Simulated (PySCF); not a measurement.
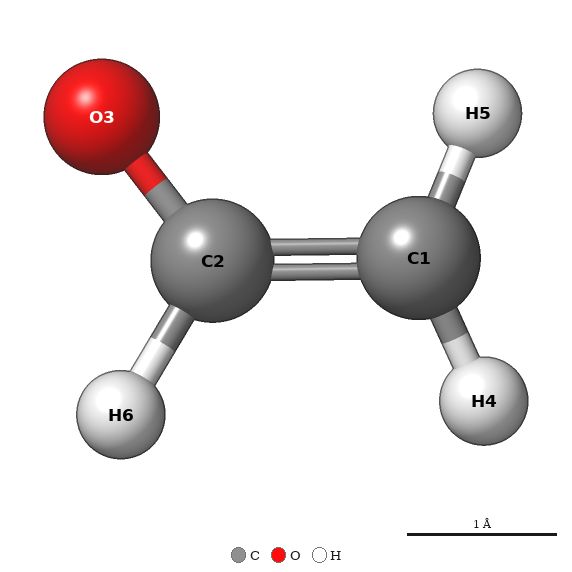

The view is orthographic, and the bar gives the scale. The species has charge −1 and is a spin singlet. Geometry: a frame of a GFN2-xTB molecular-dynamics simulation, not a minimum.

Reconstruct the coordinates (Å) as seen: x to the right, y up, z towards the viewer, origin at the mean of the atomic positions.

```xyz
6
C2H3O
C    0.78   0.02   0.11
C   -0.60   0.00  -0.01
O   -1.35   0.97  -0.10
H    1.22  -0.94  -0.01
H    1.17   0.99  -0.14
H   -1.22  -1.03   0.14
```

Cost: the PBE0/pcSseg-1 NMR shielding run behind this (6 atoms in its input) needed 5.2 s of wall time on one thread (processor not recorded).
